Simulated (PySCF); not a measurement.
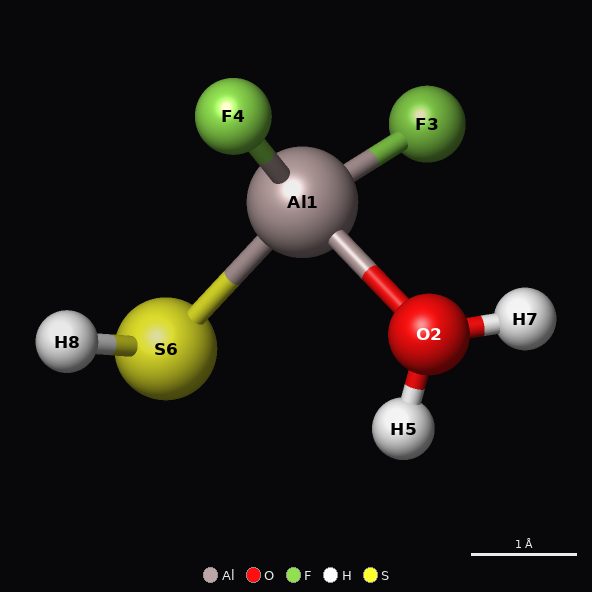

The view is orthographic, and the bar gives the scale. The computed structure is the end point of a PBE0-D4/def2-TZVP optimisation. No frequency run is at hand to confirm it as a minimum.

Write Cartesian coordinates in Å in the frame of the picture: x to the right, y up, z towards the viewer, origin at the mean of the atomic positions.

```xyz
8
AlF2H3OS
Al  -0.16   0.71  -0.16
O    1.05  -0.55   0.71
F    1.04   1.46  -1.04
F   -0.82   1.54   1.11
H    0.81  -1.45   0.46
S   -1.47  -0.69  -1.24
H    1.97  -0.40   0.45
H   -2.42  -0.62  -0.29
```

Timing: the PBE0-D4/def2-TZVP run behind this (8 atoms in its input) took 6.5 min of wall time on 4 threads of AMD EPYC. The host was shared, so the time is rough.
